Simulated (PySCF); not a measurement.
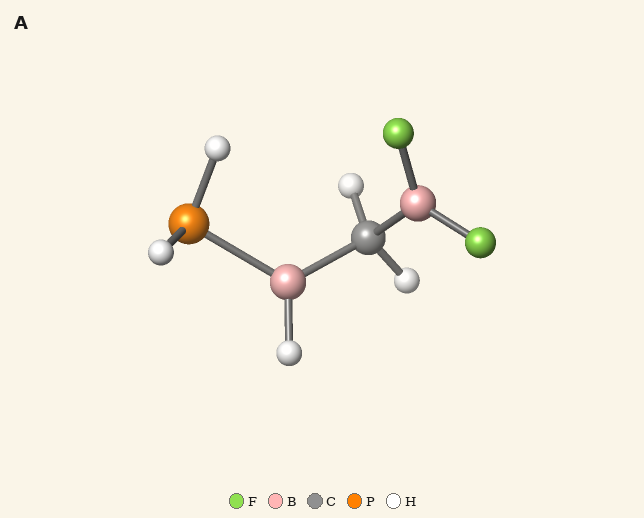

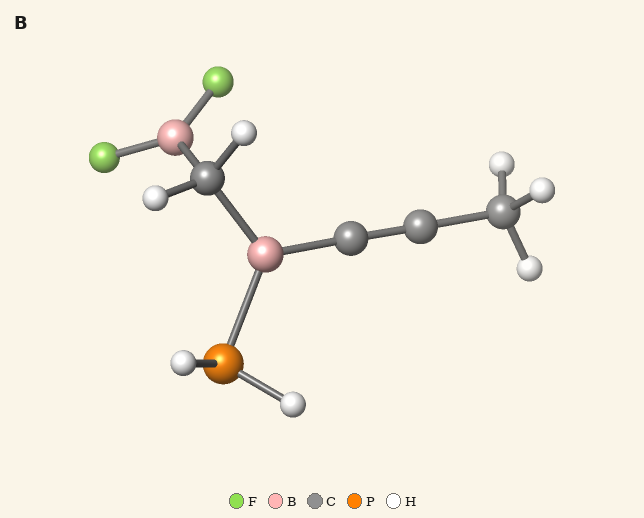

Two related species, optimised with GFN2-xTB; properties computed with PySCF 2.14.0. Both: charge 0, singlet.

Question: Identify both.

Answer: A is CH5B2F2P (FB(F)CBP), B is C4H7B2F2P (CC#CB(P)CB(F)F).

Compare them. With ωB97X-D/def2-SVPD: dipole moment (D), HOMO–LUMO gap (eV), HOMO energy (Kohn–Sham orbital) (eV), lowest vertical singlet excitation (eV), mean static polarisability (bohr³). With GFN2-xTB: mean P–B length (Å), mean P–H length (Å).

```json
{"quantity": "dipole moment (D)", "A": "0.98", "B": "3.15"}
{"quantity": "HOMO–LUMO gap (eV)", "A": "9.50", "B": "8.74"}
{"quantity": "HOMO energy (Kohn–Sham orbital) (eV)", "A": "−9.48", "B": "−8.98"}
{"quantity": "lowest vertical singlet excitation (eV)", "A": "5.03", "B": "4.04"}
{"quantity": "mean static polarisability (bohr³)", "A": "65.9", "B": "104.3"}
{"quantity": "mean P–B length (Å)", "A": "1.864", "B": "1.894"}
{"quantity": "mean P–H length (Å)", "A": "1.381", "B": "1.384"}
```

Each is one conformer, and no frequency run is at hand to confirm it as a minimum.

The geometry is semi-empirical. Around B, P such bond lengths and angles can be off by a tenth of an ångström or more and by several degrees, and values that hang on the shape move with them.

Time and hardware: of two timed runs behind this (TDDFT wB97X-D/def2-SVPD; inputs of 11 to 16 atoms), the shorter needed 51 s of wall time and the longer 2.5 min, on one thread of Intel Xeon at 2.5 GHz. The hosts were shared, so the times are rough.
